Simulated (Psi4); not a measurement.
**Run report: COS, single-point calculation (part 1 of 2)**

System: COS, multiplicity 3.
Method: MP2/def2-TZVP, UHF (Psi4 1.11).

The geometry is that of the parent species in another charge or spin state. The geometry comes from this level: PBE0-D4/def2-TZVP.

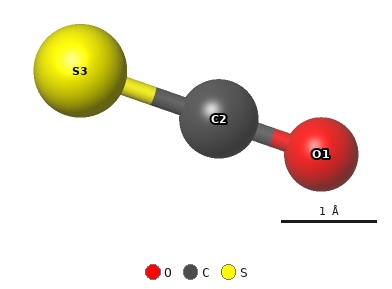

Figure 1. The structure as given in the input (ball-and-stick view, seen at an oblique angle; atoms are numbered from 1 in the order of the input).

**The input (calc.py)**
```python
import psi4

psi4.set_memory('2200 MB')
psi4.set_num_threads(1)
psi4.core.set_output_file('psi4.out', False)

with open('cos.xyz') as f:
    atoms = ''.join(f.readlines()[2:])
geom = psi4.geometry('0 3\n' + atoms + 'symmetry c1\nno_reorient\nno_com')

psi4.set_options({
    'reference': 'uhf',
    'puream': True,
    'e_convergence': 1e-09,
    'd_convergence': 1e-08,
    'scf_type': 'pk',
    'num_frozen_docc': 7,
    'mp2_type': 'conv',
    'maxiter': 100,
})

e, wfn = psi4.energy("mp2/def2-TZVP", return_wfn=True)
print('E =', round(e, 9))
for k, v in sorted(psi4.core.scalar_variables().items()):
    print(f'{k:45s} {v:18.10f}')
```

**File cos.xyz**
```
3
COS
O      0.921990     0.684410     0.582150
C      0.096740     0.071800     0.061080
S     -1.018720    -0.756210    -0.643230
```

Machine: 1 thread of Intel Xeon (Granite Rapids), 64 GiB of memory available, shared host.

Run as:
```bash
python calc.py
```

**The program's output**
```
=> Loading Basis Set <=

    Name: DEF2-TZVP
    Role: ORBITAL
    Keyword: BASIS

         ---------------------------------------------------------
                                   SCF
                              UHF Reference
                        1 Threads,   2098 MiB Core
         ---------------------------------------------------------

  ==> Geometry <==

    Molecular point group: c1
    Full point group: C_inf_v

    Geometry (in Angstrom), charge = 0, multiplicity = 3:

       Center              X                  Y                   Z               Mass
    ------------   -----------------  -----------------  -----------------  -----------------
         O            0.921990000000     0.684410000000     0.582150000000    15.994914619570
         C            0.096740000000     0.071800000000     0.061080000000    12.000000000000
         S           -1.018720000000    -0.756210000000    -0.643230000000    31.972071174400

  Running in c1 symmetry.

  Rotational constants: A = ************  B =      0.18440  C =      0.18440 [cm^-1]
  Rotational constants: A = ************  B =   5528.06859  C =   5528.06859 [MHz]
  Nuclear repulsion =   79.654995893813862

  Charge       = 0
  Multiplicity = 3
  Electrons    = 30
  Nalpha       = 16
  Nbeta        = 14

  ==> Algorithm <==

  SCF Algorithm Type is PK.
  DIIS enabled.
  MOM disabled.
  Fractional occupation disabled.
  Guess Type is SAD.
  Energy threshold   = 1.00e-09
  Density threshold  = 1.00e-08
  Integral threshold = 1.00e-12

  ==> Primary Basis <==

  Basis Set: DEF2-TZVP
    Blend: DEF2-TZVP
    Number of shells: 35
    Number of basis functions: 99
    Number of Cartesian functions: 114
    Spherical Harmonics?: true
    Max angular momentum: 3

  ==> Integral Setup <==

  Using in-core PK algorithm.
   Calculation information:
      Number of atoms:                   3
      Number of AO shells:              35
      Number of primitives:             67
      Number of atomic orbitals:       114
      Number of basis functions:        99

      Integral cutoff                 1.00e-12
      Number of threads:                 1

  Performing in-core PK
  Using 24507450 doubles for integral storage.
  We computed 182165 shell quartets total.
  Whereas there are 198765 unique shell quartets.

  ==> DiskJK: Disk-Based J/K Matrices <==

    J tasked:                  Yes
    K tasked:                  Yes
    wK tasked:                  No
    Memory [MiB]:             1573
    Schwarz Cutoff:          1E-12

  Minimum eigenvalue in the overlap matrix is 7.4308669350E-04.
  Reciprocal condition number of the overlap matrix is 1.4179840027E-04.
    Using symmetric orthogonalization.

  ==> Pre-Iterations <==

  SCF Guess: Superposition of Atomic Densities via on-the-fly atomic UHF (no occupation information).

   -------------------------
    Irrep   Nso     Nmo
   -------------------------
     A         99      99
   -------------------------
    Total      99      99
   -------------------------

  ==> Iterations <==

                        Total Energy        Delta E     RMS |[F,P]|

   @UHF iter SAD:  -509.68850249773800   -5.09689e+02   0.00000e+00
   @UHF iter   1:  -510.09742515904315   -4.08923e-01   4.15555e-03 DIIS/ADIIS
   @UHF iter   2:  -510.13890487885010   -4.14797e-02   3.32530e-03 DIIS/ADIIS
   @UHF iter   3:  -510.17873663012426   -3.98318e-02   5.82485e-04 DIIS/ADIIS
   @UHF iter   4:  -510.18202596295885   -3.28933e-03   1.96162e-04 DIIS/ADIIS
   @UHF iter   5:  -510.18258707175522   -5.61109e-04   7.48391e-05 DIIS
   @UHF iter   6:  -510.18265689405609   -6.98223e-05   3.34371e-05 DIIS
   @UHF iter   7:  -510.18267534424376   -1.84502e-05   1.52500e-05 DIIS
   @UHF iter   8:  -510.18268209516191   -6.75092e-06   8.14295e-06 DIIS
   @UHF iter   9:  -510.18268459777050   -2.50261e-06   5.23044e-06 DIIS
   @UHF iter  10:  -510.18268595783030   -1.36006e-06   2.64256e-06 DIIS
   @UHF iter  11:  -510.18268630386933   -3.46039e-07   1.07322e-06 DIIS
   @UHF iter  12:  -510.18268634648996   -4.26206e-08   5.88988e-07 DIIS
   @UHF iter  13:  -510.18268636240265   -1.59127e-08   3.41682e-07 DIIS
   @UHF iter  14:  -510.18268636857880   -6.17615e-09   2.29393e-07 DIIS
   @UHF iter  15:  -510.18268637210917   -3.53037e-09   1.33201e-07 DIIS
   @UHF iter  16:  -510.18268637298797   -8.78799e-10   9.75957e-08 DIIS
   @UHF iter  17:  -510.18268637372807   -7.40101e-10   7.90385e-08 DIIS
   @UHF iter  18:  -510.18268637442577   -6.97696e-10   5.73816e-08 DIIS
   @UHF iter  19:  -510.18268637496709   -5.41320e-10   3.18213e-08 DIIS
   @UHF iter  20:  -510.18268637512551   -1.58423e-10   1.34252e-08 DIIS
   @UHF iter  21:  -510.18268637513694   -1.14255e-11   7.42700e-09 DIIS
  Energy and wave function converged.

  ==> Post-Iterations <==

   @Spin Contamination Metric:   3.273935047E-02
   @S^2 Expected:                2.000000000E+00
   @S^2 Observed:                2.032739350E+00
   @S   Expected:                1.000000000E+00
   @S   Observed:                1.000000000E+00

    Orbital Energies [Eh]
    ---------------------

    Alpha Occupied:

       1A    -92.044929     2A    -20.623273     3A    -11.323874
       4A     -9.046921     5A     -6.742971     6A     -6.724119
       7A     -6.723319     8A     -1.482058     9A     -1.135699
      10A     -0.774400    11A     -0.719682    12A     -0.669841
      13A     -0.627804    14A     -0.552245    15A     -0.451213
      16A     -0.262951

    Alpha Virtual:

      17A      0.133089    18A      0.147070    19A      0.206225
      20A      0.250431    21A      0.308994    22A      0.326125
      23A      0.394553    24A      0.427369    25A      0.429070
      26A      0.441380    27A      0.442186    28A      0.554643
      29A      0.582960    30A      0.654002    31A      0.699144
      32A      0.711042    33A      0.717911    34A      0.843274
      35A      0.844009    36A      0.883454    37A      1.007036
      38A      1.136793    39A      1.303788    40A      1.337492
      41A      1.453530    42A      1.619424    43A      1.663606
      44A      1.695255    45A      1.696524    46A      1.697218
      47A      1.725635    48A      1.725709    49A      1.726025
      50A      1.751851    51A      1.803592    52A      1.852711
      53A      1.852816    54A      2.007530    55A      2.029418
      56A      2.031399    57A      2.047321    58A      2.084340
      59A      2.254343    60A      2.276455    61A      2.549055
      62A      2.574040    63A      2.595148    64A      2.634879
      65A      2.917052    66A      2.917053    67A      2.975880
      68A      3.223626    69A      3.223701    70A      3.248419
      71A      3.272044    72A      3.314355    73A      3.314430
      74A      3.405395    75A      3.569208    76A      3.590033
      77A      3.739873    78A      4.172512    79A      4.172705
      80A      4.330621    81A      5.175131    82A      5.552297
      83A      5.552297    84A      5.964571    85A      5.964572
      86A      6.768266    87A      6.768353    88A      6.856914
      89A      6.863515    90A      7.022308    91A      7.248476
      92A      7.261878    93A      7.634122    94A      9.493619
      95A      9.520952    96A     10.027655    97A     21.265457
      98A     23.816700    99A     45.381572

    Beta Occupied:

       1A    -92.035698     2A    -20.599976     3A    -11.308273
       4A     -9.037484     5A     -6.722146     6A     -6.718771
       7A     -6.699745     8A     -1.428131     9A     -1.042450
      10A     -0.718497    11A     -0.613790    12A     -0.607752
      13A     -0.522259    14A     -0.430888

    Beta Virtual:

      15A     -0.043834    16A      0.150791    17A      0.163280
      18A      0.216951    19A      0.224434    20A      0.261755
      21A      0.329496    22A      0.345338    23A      0.433115
      24A      0.446084    25A      0.467935    26A      0.514987
      27A      0.517048    28A      0.564978    29A      0.660393
      30A      0.699967    31A      0.721091    32A      0.729206
      33A      0.742079    34A      0.875041    35A      0.875376
      36A      0.905026    37A      1.017298    38A      1.164901
      39A      1.343788    40A      1.369273    41A      1.478078
      42A      1.624025    43A      1.705402    44A      1.729710
      45A      1.729817    46A      1.729900    47A      1.754116
      48A      1.761316    49A      1.761612    50A      1.763203
      51A      1.818229    52A      1.900212    53A      1.900217
      54A      2.052734    55A      2.065930    56A      2.066761
      57A      2.073185    58A      2.096851    59A      2.280658
      60A      2.297414    61A      2.579584    62A      2.597366
      63A      2.604289    64A      2.647038    65A      2.943113
      66A      2.943116    67A      2.994389    68A      3.270316
      69A      3.270426    70A      3.281387    71A      3.310748
      72A      3.332748    73A      3.332778    74A      3.423339
      75A      3.598777    76A      3.624239    77A      3.757613
      78A      4.176845    79A      4.197873    80A      4.339760
      81A      5.191558    82A      5.580406    83A      5.580406
      84A      5.985036    85A      5.985052    86A      6.821537
      87A      6.821657    88A      6.870588    89A      6.890017
      90A      7.038951    91A      7.269734    92A      7.289573
      93A      7.648240    94A      9.525314    95A      9.533727
      96A     10.031049    97A     21.278403    98A     23.827481
      99A     45.395234

    Final Occupation by Irrep:
              A
    DOCC [    14 ]
    SOCC [     2 ]
    NA   [    16 ]
    NB   [    14 ]

  @UHF Final Energy:  -510.18268637513694

   => Energetics <=

    Nuclear Repulsion Energy =             79.6549958938138616
    One-Electron Energy =                -861.2842067337282970
    Two-Electron Energy =                 271.4465244647774966
    Total Energy =                       -510.1826863751369388

  UHF NO Occupations:
  HONO-2 :   14  A 1.9915524
  HONO-1 :   15  A 1.0000000
  HONO-0 :   16  A 1.0000000
  LUNO+0 :   17  A 0.0084476
  LUNO+1 :   18  A 0.0052945
  LUNO+2 :   19  A 0.0016126
  LUNO+3 :   20  A 0.0004950

Computation Completed

Properties will be evaluated at   0.000000,   0.000000,   0.000000 [a0]

Properties computed using the SCF density matrix

 Multipole Moments:

 ------------------------------------------------------------------------------------
     Multipole            Electronic (a.u.)      Nuclear  (a.u.)        Total (a.u.)
 ------------------------------------------------------------------------------------

 L = 1.  Multiply by 2.5417464519 to convert [e a0] to [Debye]
 Dipole X            :         15.1640016          -15.7662874           -0.6022859
 Dipole Y            :         11.2565238          -11.7036030           -0.4470792
 Dipole Z            :          9.5747893           -9.9550772           -0.3802879
 Magnitude           :                                                    0.8409797
```

Timing: the Psi4 run behind this (3 atoms in its input) took 8.4 s of wall time on one thread of Intel Xeon 6975P-C (Granite Rapids). The machine was shared with other jobs.
